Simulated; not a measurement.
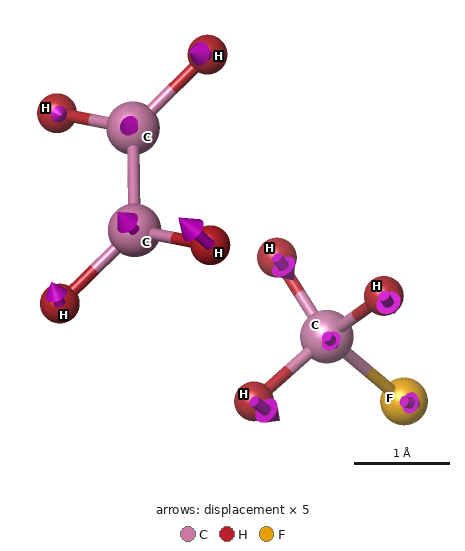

This is a relaxation of C3H7F. The starting structure is drawn; purple arrows show the displacements, 5 times their true length. The two geometries are superimposed by the best rigid fit.

A ball-and-stick model, seen from a free direction.

The calculation used RKS PBE0-D4/def2-TZVP. Settings: force threshold 0.005 eV/Å; at most 200 steps.

Q: Atoms of which element are displaced furthest, and by how much?

A: Hydrogen: up to 0.10 Å, against 0.07 Å for carbon.

Q: What happened in the run?

A: The largest move after the best rigid fit is that of an H atom, 0.10 Å. Largest moves by element: H 0.10 Å, C 0.07 Å, F 0.05 Å. Among the contacts that change: C–H 1.113 → 1.092 Å, C–C 1.342 → 1.323 Å. The energy falls by 0.061 eV in 7 geometry steps. The largest force component goes from 0.79 to 0.0027 eV/Å. The run took 10 s on 4 threads of Intel Xeon Platinum 8488C (shared host).

Limits of the set-up: the start holds two separate molecules, 3.1 Å apart at their closest, whose relative position is a soft coordinate.
